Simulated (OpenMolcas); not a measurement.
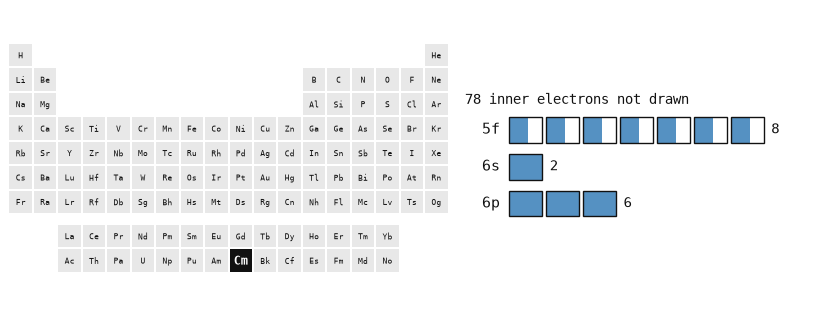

Left, the place of curium in the periodic table; right, the outer shells of the leading configuration of the lowest level: a box for each of the 2l + 1 orbitals, shaded by the share of the shell that is filled, with the electron count at the right.

# Cm²⁺: multiconfigurational calculation

Cm²⁺. Computed at this level: state-averaged MS-CASPT2, IPEA shift 0.2, sigma1 shift 0.2 hartree, active space 8 electrons in the shell 5f, basis ANO-RCC-VDZP, DKH2 scalar Hamiltonian, spin-orbit coupling by RASSI with atomic mean-field integrals (OpenMolcas).

### Input file
```
&GATEWAY
Coord
1

Cm 0.0 0.0 0.0
Basis=ANO-RCC-VDZP
Group=XYZ
NoMove
AngMom=0.0 0.0 0.0
AMFI
&SEWARD
&RASSCF
FileOrb=start.orb
Symmetry=1
Spin=7
nActEl=8 0 0
Inactive=21 22
Ras2=0 7
CIRoot=7 7 1
SDav=7
CIMx=300
Iter=120 100
PrWF=0.3
OrbListing=Nothing
MaxOrb=0
Atom
>>> COPY $Project.JobIph JOB001
&RASSCF
FileOrb=start.orb
Symmetry=1
Spin=5
nActEl=8 0 0
Inactive=21 22
Ras2=0 7
CIRoot=132 132 1
SDav=140
CIMx=300
Iter=120 100
PrWF=0.3
OrbListing=Nothing
MaxOrb=0
Atom
CIOnly
>>> COPY $Project.JobIph JOB002
&RASSCF
FileOrb=start.orb
Symmetry=1
Spin=3
nActEl=8 0 0
Inactive=21 22
Ras2=0 7
CIRoot=132 132 1
SDav=588
CIMx=300
Iter=120 100
PrWF=0.3
OrbListing=Nothing
MaxOrb=0
Atom
CIOnly
>>> COPY $Project.JobIph JOB003
&RASSCF
FileOrb=start.orb
Symmetry=1
Spin=1
nActEl=8 0 0
Inactive=21 22
Ras2=0 7
CIRoot=132 132 1
SDav=490
CIMx=300
Iter=120 100
PrWF=0.3
OrbListing=Nothing
MaxOrb=0
Atom
CIOnly
>>> COPY $Project.JobIph JOB004
&RASSI
NrOfJobIphs=3 7 94 91
1 2 3 4 5 6 7
1 2 3 4 5 6 7 8 9 10 11 12 13 14 15 16 17 18 19 20 21 22 23 24 25 26 27
28 29 30 31 32 33 34 35 36 37 38 39 40 41 42 43 44 45 46 47 48 49 50 51
52 53 54 55 56 57 58 59 60 61 62 63 64 65 66 67 68 69 70 71 72 73 74 75
76 77 78 79 80 81 82 83 84 85 86 87 88 89 90 91 92 93 94
1 2 3 4 5 6 7 8 9 10 11 12 13 14 15 16 17 18 19 20 21 22 23 24 25 26 27
28 29 30 31 32 33 34 35 36 37 38 39 40 41 42 43 44 45 46 47 48 49 50 51
52 53 54 55 56 57 58 59 60 61 62 63 64 65 66 67 68 69 70 71 72 73 74 75
76 77 78 79 80 81 82 83 84 85 86 87 88 89 90 91
IphNames
JOB001
JOB002
JOB003
EJob
SpinOrbit
DIPRint=1.0
SOCoupling=1000.0
Subsets=2
Property=9
'ANGMOM' 1 'ANGMOM' 2 'ANGMOM' 3 'MLTPL  1' 1 'MLTPL  1' 2 'MLTPL  1' 3
'AMFI' 1 'AMFI' 2 'AMFI' 3
SOProperty=3
'ANGMOM' 1 'ANGMOM' 2 'ANGMOM' 3
>>> COPY JOB001 $Project.JobIph
&CASPT2
Multistate=7 1 2 3 4 5 6 7
Frozen=21 22
IPEA=0.2
Sig1=0.2
MaxIter=60
WThr=0.0 0.3 0.05
PrWF=0.5
NoMix
>>> COPY JOB002 $Project.JobIph
&CASPT2
Multistate=94 1 2 3 4 5 6 7 8 9 10 11 12 13 14 15 16 17 18 19 20 21 22
23 24 25 26 27 28 29 30 31 32 33 34 35 36 37 38 39 40 41 42 43 44 45 46
47 48 49 50 51 52 53 54 55 56 57 58 59 60 61 62 63 64 65 66 67 68 69 70
71 72 73 74 75 76 77 78 79 80 81 82 83 84 85 86 87 88 89 90 91 92 93 94
NoMult
Frozen=21 22
IPEA=0.2
Sig1=0.2
MaxIter=60
WThr=0.0 0.3 0.05
PrWF=0.5
NoMix
>>> COPY JOB003 $Project.JobIph
&CASPT2
Multistate=91 1 2 3 4 5 6 7 8 9 10 11 12 13 14 15 16 17 18 19 20 21 22
23 24 25 26 27 28 29 30 31 32 33 34 35 36 37 38 39 40 41 42 43 44 45 46
47 48 49 50 51 52 53 54 55 56 57 58 59 60 61 62 63 64 65 66 67 68 69 70
71 72 73 74 75 76 77 78 79 80 81 82 83 84 85 86 87 88 89 90 91
NoMult
Frozen=21 22
IPEA=0.2
Sig1=0.2
MaxIter=60
WThr=0.0 0.3 0.05
PrWF=0.5
NoMix
```

The file start.orb holds starting orbitals from an earlier step. A driver script formed the levels outside the program, from RASSI's spin-orbit matrix and the CASPT2 energies (for multi-state variants, the effective Hamiltonian), averaged over the components of each term or state. The log and the time are those of the CASPT2 step.

Hardware: 1 thread of AMD EPYC (Zen 4), 16 GiB of memory available, shared host.

Run as:
```bash
OMP_NUM_THREADS=1 MOLCAS_MEM=2252 MOLCAS_PROJECT=a pymolcas a.inp > a.log  # once for each step of the input, in one work folder
```

### Log (extracts)
```
--- CASPT2 ---
Orbital specifications:
      -----------------------

      Symmetry species                           1   2
                                                ag  au
      Frozen orbitals                           21  22
      Inactive orbitals                          0   0
      Active orbitals                            0   7
      Secondary orbitals                        21  13
      Deleted orbitals                           0   0
      Number of basis functions                 42  42
Type of calculation                        MS-CASPT2
      Fock operator                              state-specific
      IPEA shift                                 0.20
      Real shift                                 0.00
      Imaginary shift                            0.00
      Sigma^1 regularizer                        0.20
      The input orbitals will be transformed to quasi-canonical
Reference energy:      -31190.5087205238
      E2 (Non-variational):      -0.1823871652
      Shift correction:          -0.0003904822
      E2 (Variational):          -0.1827776474
      Total energy:          -31190.6914981712
      Residual norm:              0.0000008798
      Reference weight:           0.94872
      Contributions to the CASPT2 correlation energy
      Active & Virtual Only:         -0.1823871652
      One Inactive Excited:           0.0000000000
      Two Inactive Excited:           0.0000000000
Reference energy:      -31190.5087205238
      E2 (Non-variational):      -0.1824392555
      Shift correction:          -0.0003858886
      E2 (Variational):          -0.1828251441
      Total energy:          -31190.6915456679
      Residual norm:              0.0000008933
      Reference weight:           0.94871
      Contributions to the CASPT2 correlation energy
      Active & Virtual Only:         -0.1824392555
      One Inactive Excited:           0.0000000000
      Two Inactive Excited:           0.0000000000
::    CASPT2 Root  1     Total energy: -31190.69149817
::    CASPT2 Root  2     Total energy: -31190.69154567
::    CASPT2 Root  3     Total energy: -31190.69153528
::    CASPT2 Root  4     Total energy: -31190.69150736
::    CASPT2 Root  5     Total energy: -31190.69157772
::    CASPT2 Root  6     Total energy: -31190.69131816
::    CASPT2 Root  7     Total energy: -31190.69160690
::    MS-CASPT2 Root  1     Total energy: -31190.69160994
::    MS-CASPT2 Root  2     Total energy: -31190.69157998
::    MS-CASPT2 Root  3     Total energy: -31190.69154635
::    MS-CASPT2 Root  4     Total energy: -31190.69153453
::    MS-CASPT2 Root  5     Total energy: -31190.69151003
::    MS-CASPT2 Root  6     Total energy: -31190.69149112
::    MS-CASPT2 Root  7     Total energy: -31190.69131732
--- CASPT2 ---
Orbital specifications:
      -----------------------

      Symmetry species                           1   2
                                                ag  au
      Frozen orbitals                           21  22
      Inactive orbitals                          0   0
      Active orbitals                            0   7
      Secondary orbitals                        21  13
      Deleted orbitals                           0   0
      Number of basis functions                 42  42
Type of calculation                        SS-CASPT2
      Fock operator                              state-specific
      IPEA shift                                 0.20
      Real shift                                 0.00
      Imaginary shift                            0.00
      Sigma^1 regularizer                        0.20
      The input orbitals will be transformed to quasi-canonical
Reference energy:      -31190.4268808505
      E2 (Non-variational):      -0.1943768804
      Shift correction:          -0.0005325159
      E2 (Variational):          -0.1949093963
      Total energy:          -31190.6217902468
      Residual norm:              0.0000001648
      Reference weight:           0.94278
      Contributions to the CASPT2 correlation energy
      Active & Virtual Only:         -0.1943768804
      One Inactive Excited:           0.0000000000
      Two Inactive Excited:           0.0000000000
Reference energy:      -31190.4268808505
      E2 (Non-variational):      -0.1944119372
      Shift correction:          -0.0005351734
      E2 (Variational):          -0.1949471106
      Total energy:          -31190.6218279611
      Residual norm:              0.0000001663
      Reference weight:           0.94274
      Contributions to the CASPT2 correlation energy
      Active & Virtual Only:         -0.1944119372
      One Inactive Excited:           0.0000000000
      Two Inactive Excited:           0.0000000000
::    CASPT2 Root  1     Total energy: -31190.62179025
::    CASPT2 Root  2     Total energy: -31190.62182796
::    CASPT2 Root  3     Total energy: -31190.62178988
::    CASPT2 Root  4     Total energy: -31190.62180678
::    CASPT2 Root  5     Total energy: -31190.62171976
::    CASPT2 Root  6     Total energy: -31190.59875585
::    CASPT2 Root  7     Total energy: -31190.59883945
::    CASPT2 Root  8     Total energy: -31190.59890620
::    CASPT2 Root  9     Total energy: -31190.59882324
::    CASPT2 Root 10     Total energy: -31190.59880513
::    CASPT2 Root 11     Total energy: -31190.59883178
::    CASPT2 Root 12     Total energy: -31190.59894448
::    CASPT2 Root 13     Total energy: -31190.59873382
::    CASPT2 Root 14     Total energy: -31190.59884882
::    CASPT2 Root 15     Total energy: -31190.59888907
::    CASPT2 Root 16     Total energy: -31190.59890073
::    CASPT2 Root 17     Total energy: -31190.59871811
::    CASPT2 Root 18     Total energy: -31190.59880313
::    CASPT2 Root 19     Total energy: -31190.59874136
::    CASPT2 Root 20     Total energy: -31190.59873603
::    CASPT2 Root 21     Total energy: -31190.59883280
::    CASPT2 Root 22     Total energy: -31190.59887336
::    CASPT2 Root 23     Total energy: -31190.60520989
::    CASPT2 Root 24     Total energy: -31190.60533405
::    CASPT2 Root 25     Total energy: -31190.60518187
::    CASPT2 Root 26     Total energy: -31190.60534754
::    CASPT2 Root 27     Total energy: -31190.60522038
::    CASPT2 Root 28     Total energy: -31190.60523919
::    CASPT2 Root 29     Total energy: -31190.60530144
::    CASPT2 Root 30     Total energy: -31190.60532573
--- CASPT2 ---
Orbital specifications:
      -----------------------

      Symmetry species                           1   2
                                                ag  au
      Frozen orbitals                           21  22
      Inactive orbitals                          0   0
      Active orbitals                            0   7
      Secondary orbitals                        21  13
      Deleted orbitals                           0   0
      Number of basis functions                 42  42
Type of calculation                        SS-CASPT2
      Fock operator                              state-specific
      IPEA shift                                 0.20
      Real shift                                 0.00
      Imaginary shift                            0.00
      Sigma^1 regularizer                        0.20
      The input orbitals will be transformed to quasi-canonical
Reference energy:      -31190.3583075068
      E2 (Non-variational):      -0.2040912971
      Shift correction:          -0.0006252756
      E2 (Variational):          -0.2047165728
      Total energy:          -31190.5630240796
      Residual norm:              0.0000000606
      Reference weight:           0.93860
      Contributions to the CASPT2 correlation energy
      Active & Virtual Only:         -0.2040912971
      One Inactive Excited:           0.0000000000
      Two Inactive Excited:           0.0000000000
Reference energy:      -31190.3583075068
      E2 (Non-variational):      -0.2040912983
      Shift correction:          -0.0006252677
      E2 (Variational):          -0.2047165659
      Total energy:          -31190.5630240727
      Residual norm:              0.0000000606
      Reference weight:           0.93860
      Contributions to the CASPT2 correlation energy
      Active & Virtual Only:         -0.2040912983
      One Inactive Excited:           0.0000000000
      Two Inactive Excited:           0.0000000000
::    CASPT2 Root  1     Total energy: -31190.56302408
::    CASPT2 Root  2     Total energy: -31190.56302407
::    CASPT2 Root  3     Total energy: -31190.56302424
::    CASPT2 Root  4     Total energy: -31190.53390560
::    CASPT2 Root  5     Total energy: -31190.53383867
::    CASPT2 Root  6     Total energy: -31190.53390269
::    CASPT2 Root  7     Total energy: -31190.53403840
::    CASPT2 Root  8     Total energy: -31190.53396204
::    CASPT2 Root  9     Total energy: -31190.53388875
::    CASPT2 Root 10     Total energy: -31190.53408864
::    CASPT2 Root 11     Total energy: -31190.53391063
::    CASPT2 Root 12     Total energy: -31190.53395345
::    CASPT2 Root 13     Total energy: -31190.53411492
::    CASPT2 Root 14     Total energy: -31190.53388287
::    CASPT2 Root 15     Total energy: -31190.53397415
::    CASPT2 Root 16     Total energy: -31190.53421652
::    CASPT2 Root 17     Total energy: -31190.53398761
::    CASPT2 Root 18     Total energy: -31190.53392402
::    CASPT2 Root 19     Total energy: -31190.53396601
::    CASPT2 Root 20     Total energy: -31190.53403981
::    CASPT2 Root 21     Total energy: -31190.53402957
::    CASPT2 Root 22     Total energy: -31190.53388564
::    CASPT2 Root 23     Total energy: -31190.53405713
::    CASPT2 Root 24     Total energy: -31190.53393524
::    CASPT2 Root 25     Total energy: -31190.53387422
::    CASPT2 Root 26     Total energy: -31190.53391676
::    CASPT2 Root 27     Total energy: -31190.53810769
::    CASPT2 Root 28     Total energy: -31190.53824734
::    CASPT2 Root 29     Total energy: -31190.53836137
::    CASPT2 Root 30     Total energy: -31190.53815941
```

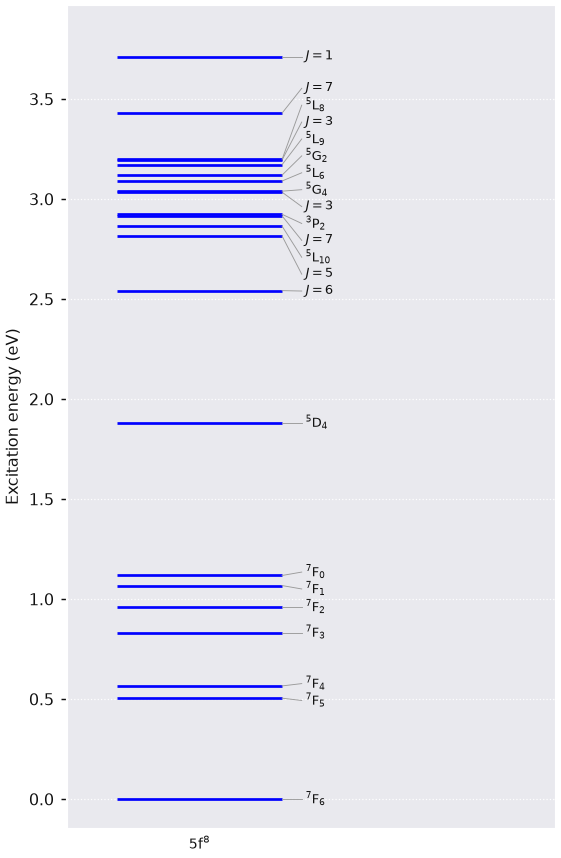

Level diagram of Cm III (Cm²⁺). The lowest level is 5f⁸ ⁷F₆. The first excited level, 5f⁸ ⁷F₅, lies at 0.505 eV. The ground term spreads over 1.12 eV in the order J = 6, 5, 4, 3, 2, 1, 0, an inverted multiplet. All levels drawn have even parity, so no electric dipole line joins them. The leading LS term holds 63 % of a level on average, 82 % of the ground level. The ground level has g = 1.468. Spin-orbit coupling puts the ground level 1.08 eV below the lowest spin-free term.

| Configuration | Level | E (eV) |
| --- | --- | --- |
| 5f⁸ | ⁷F₆ | 0 |
| 5f⁸ | ⁷F₅ | 0.5045 |
| 5f⁸ | ⁷F₄ | 0.5658 |
| 5f⁸ | ⁷F₃ | 0.8326 |
| 5f⁸ | ⁷F₂ | 0.9603 |
| 5f⁸ | ⁷F₁ | 1.067 |
| 5f⁸ | ⁷F₀ | 1.118 |
| 5f⁸ | ⁵D₄ | 1.882 |
| 5f⁸ | J = 6 (even, mixed) | 2.542 |
| 5f⁸ | J = 5 (even, mixed) | 2.815 |
| 5f⁸ | ⁵L₁₀ | 2.864 |
| 5f⁸ | J = 7 (even, mixed) | 2.915 |
| 5f⁸ | ³P₂ | 2.923 |
| 5f⁸ | J = 3 (even, mixed) | 3.034 |
| 5f⁸ | ⁵G₄ | 3.039 |
| 5f⁸ | ⁵L₆ | 3.090 |
| 5f⁸ | ⁵G₂ | 3.120 |
| 5f⁸ | ⁵L₉ | 3.172 |

### Results in brief

```tsv
quantity	value
outcome	converged
lowest level	5f⁸ ⁷F₆
first excited level	5f⁸ ⁷F₅, 4,069 cm⁻¹
energy of the lowest spin-free term	−31190.69151 hartree
energy of the lowest spin-orbit level	−31190.73125 hartree
CASPT2 correlation energy	−0.1828 hartree
largest spread among components of a term	93.6 cm⁻¹
lowest reference weight	0.939
wall time	48 s
peak memory	0.51 GiB
```

### Remarks

The components of ⁵I, which symmetry makes degenerate, are split by 94 cm⁻¹ in CASPT2, and those of 6 more by over 50 cm⁻¹. This is an artefact; the levels of such states rest on averages and are uncertain by about as much. Limits: large blocks without multistate coupling; only configurations of the active space are included; spin-free states above about 38,000 cm⁻¹ are left out of the spin-orbit step.
